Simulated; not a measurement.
```xyz
5
charge -1, multiplicity 1
B    -0.5809    0.4535    0.3524
C     0.4361   -0.3405   -0.2643
Si   -1.9035    1.4864    1.1539
H     0.2293   -1.2671   -0.8021
H     1.4953   -0.0795   -0.2436
```

Work out the structure from the coordinates.

Formula CH2BSi(-). All atoms lie on one plane. Coordination: 1 B linear; 1 C trigonal planar.

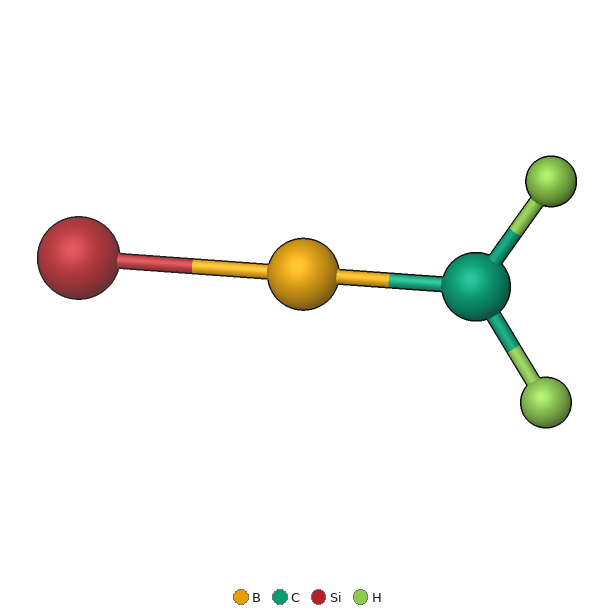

Figure made from data computed with an electronic-structure code.

Run time: the PBE0-D4/def2-TZVPPD run behind this (5 atoms in its input) needed 1.4 s (wall time) on 2 threads of Arm Neoverse V2. The host was shared, so the time is rough. The program was a development build.
